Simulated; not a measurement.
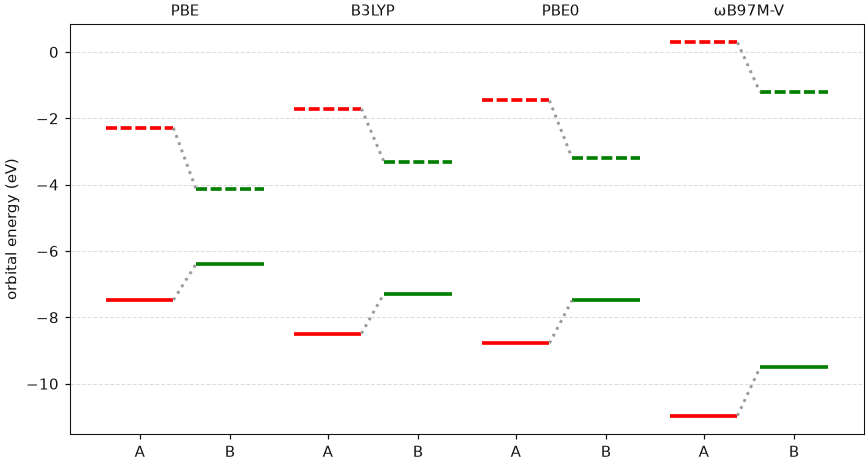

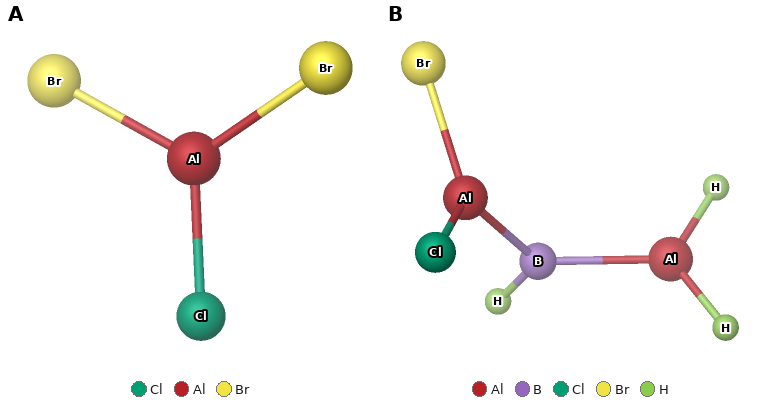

One change: A, AlBr₂Cl (SMILES [Cl][Al]([Br])[Br]), becomes B, Al₂BH₃BrCl (SMILES [AlH2][BH][Al]([Cl])[Br]). Br on Al is replaced by AlBH₃ (bound through B). HOMO (solid) and LUMO (dashed) computed in def2-TZVPP at PBE0-D4/def2-TZVP geometries, both minima by their frequencies, gas phase. Empty levels above zero depend strongly on the basis.

Q: What does the change do to HOMO and LUMO?

A: PBE: the HOMO rises by 1.09 eV, the LUMO falls by 1.84 eV, and the separation goes from 5.19 to 2.26 eV. B3LYP: the HOMO rises by 1.20 eV, the LUMO falls by 1.61 eV, and the separation goes from 6.78 to 3.97 eV. PBE0: the HOMO rises by 1.29 eV, the LUMO falls by 1.73 eV, and the separation goes from 7.32 to 4.30 eV. ωB97M-V: the HOMO rises by 1.46 eV, the LUMO falls by 1.50 eV, and the separation goes from 11.26 to 8.30 eV.

Q: Do the functionals agree on the effect?

A: They agree on the direction for both levels; the HOMO shift lies between 1.09 and 1.46 eV and the LUMO shift between −1.84 and −1.50 eV, while the separations themselves differ by up to 6.1 eV between functionals.

Known limits of this run: one conformer of each flexible molecule.
